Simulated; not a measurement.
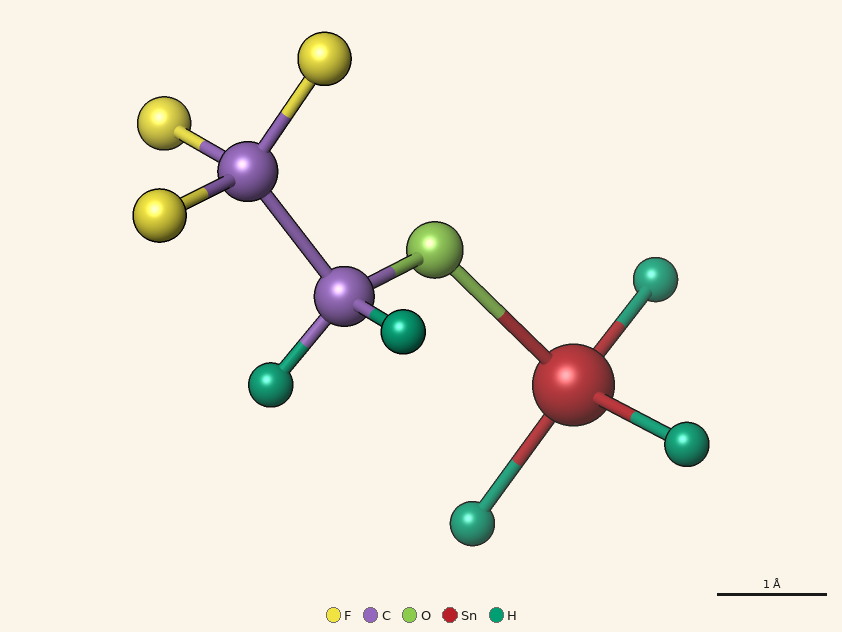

Starting geometry of the run.

The calculation was set up as follows.

```yaml
crystal:
  periodic: [false, false, false]
  atoms:
    - {symbol: F, position_ang: [-1.935351, -1.185120, 1.945503]}
    - {symbol: C, position_ang: [-1.484880, -1.112360, 0.682331]}
    - {symbol: F, position_ang: [-2.509923, -0.748255, -0.090748]}
    - {symbol: F, position_ang: [-1.118187, -2.341592, 0.313863]}
    - {symbol: C, position_ang: [-0.335743, -0.127824, 0.607777]}
    - {symbol: O, position_ang: [0.120569, -0.058861, -0.698555]}
    - {symbol: Sn, position_ang: [1.649699, 1.096759, -1.177364]}
    - {symbol: H, position_ang: [-0.724745, 0.829496, 0.985385]}
    - {symbol: H, position_ang: [0.423567, -0.486870, 1.318449]}
    - {symbol: H, position_ang: [1.196964, 2.691757, -0.773507]}
    - {symbol: H, position_ang: [1.824879, 0.826078, -2.840763]}
    - {symbol: H, position_ang: [2.970251, 0.561492, -0.238374]}
basis:
  gaussian: {orbitals: def2-SVP}
hamiltonian: {xc: {name: revPBE}, dispersion: d3bj}
md: {timestep: 2 fs, n_steps: 30, ensemble: nvt_langevin, temperature: 1000, initial_velocities: maxwell_boltzmann, friction: 0.01, seed: 806}
```

It was started with:

```sh
dft run in.yaml --threads 4 --pin off --events-out ev --progress --plain --max-ram 11315MiB
```

Output (its end):

```
mean field -18170.76617636 eV, -667.7633403935 hartree, gradient 2.8e-5 eV, S^2 0.000000; 1 other end points of the search recorded, 0 dependent functions left out
the calculation of the forces begins
reference -18170.76622457 eV, -667.7633421653 hartree; 37, 37 occupied and 98, 98 virtual orbitals, 1484 factors
md step    30: t =    60.00 fs  T =   731.7 K  F+E_penalty+E_count = -18171.31484972 eV  E_kin = 1.134941 eV  (32 SCF iters, 5 dispersion substeps)
Total energy: -18171.31489793 eV, -667.7835055393 hartree
Atom 0 at    -1.568376    -1.580061     2.205471 Å, force     0.391221     1.803098    -0.935154 eV/Å
Atom 1 at    -1.257098    -1.171903     0.909964 Å, force    -1.882256    -2.739515    -0.494529 eV/Å
Atom 2 at    -2.457989    -0.784057     0.263067 Å, force     1.393783    -0.776596     0.992086 eV/Å
Atom 3 at    -0.905842    -2.465666     0.367935 Å, force     0.059531     2.728596     0.036292 eV/Å
Atom 4 at    -0.274441     0.004060     0.669196 Å, force     1.072136     1.146707     1.811362 eV/Å
Atom 5 at     0.193725    -0.105558    -0.653067 Å, force     0.452763    -0.165610     1.017972 eV/Å
Atom 6 at     1.572757     1.209726    -1.405587 Å, force    -0.912851    -0.296318    -1.065254 eV/Å
Atom 7 at    -0.837439     0.994407     0.783204 Å, force    -0.153364    -0.970862     0.117897 eV/Å
Atom 8 at     0.507484     0.146296     1.641284 Å, force    -1.147569    -0.973778    -2.261099 eV/Å
Atom 9 at     1.308331     2.749341    -0.725632 Å, force    -0.011815     0.292146     0.291031 eV/Å
Atom 10 at     0.863210     1.125763    -3.023196 Å, force     0.486115     0.104410     0.374446 eV/Å
Atom 11 at     3.161128     0.615882    -1.252550 Å, force     0.252305    -0.152278     0.114951 eV/Å
Dipole moment:     0.685869     0.755506    -0.085323 e Å
```

Self-consistency was reached.

Run time: a run of the calculation behind this (12 atoms in its input) took 59 s of wall time on 4 threads of Arm Neoverse V1. The host was shared, and the program was a development build.
